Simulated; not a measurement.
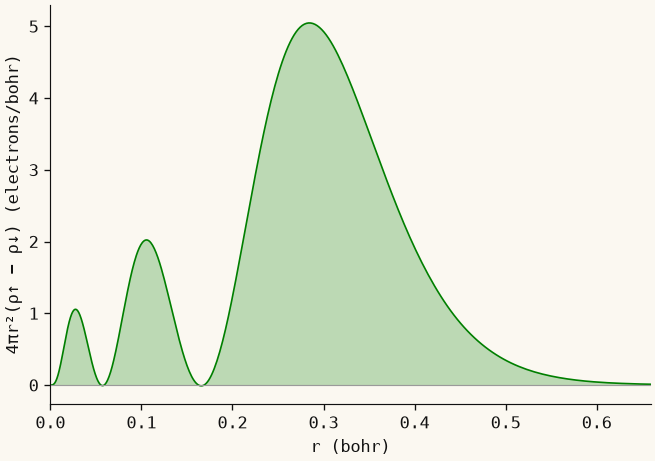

System: the Am⁶⁴⁺ ion, configuration [Ar] 3d10 4s2 4p1 (high spin). All numbers are computed, not measured: scalar-relativistic Kohn-Sham, BLYP, spin-polarised, spherical densities, point nucleus (the in-house radial solver).

The plot shows the radial spin density.

Question: Read the plot.

Answer: The curve integrates to 1 unpaired electron, held by 4p (+1). Its largest value, 5.05 electrons/bohr, lies near r = 0.28 bohr. Regions of the opposite sign are negligible.

Timing: the run behind this took 0.25 s of wall time on one thread (processor not recorded).
